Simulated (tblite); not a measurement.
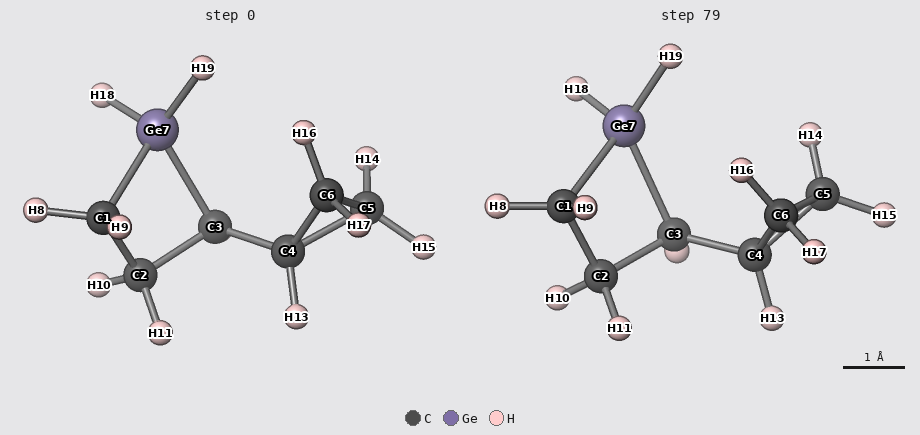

The structure of C6H12Ge before (left) and after (right) a relaxation, at one scale.

A ball-and-stick model, seen face on.

These are results of tblite, GFN2-xTB geometry optimisation, gas phase, not measurements. 

### What changed between the two?

An H atom moves most after the best rigid fit: 0.79 Å. By element the largest moves are H 0.79 Å, C 0.35 Å, Ge 0.23 Å. Near-neighbour distances that change, for instance: C–Ge 1.927 → 2.006 Å, C–H 1.126 → 1.080 Å, C–C 1.508 → 1.541 Å, Ge–H 1.540 → 1.513 Å. Bond angles that change, for instance: Ge–C–H 107.7° → 120.3°, H–Ge–H 116.9° → 106.1°, C–C–H 116.7° → 108.3°. Among other motions, torsion angles change about C–C by about 30°. Over 79 geometry steps the energy falls by 16.2 kcal/mol. The run took 0.43 s on 1 thread of Arm Neoverse V2, on a shared host.
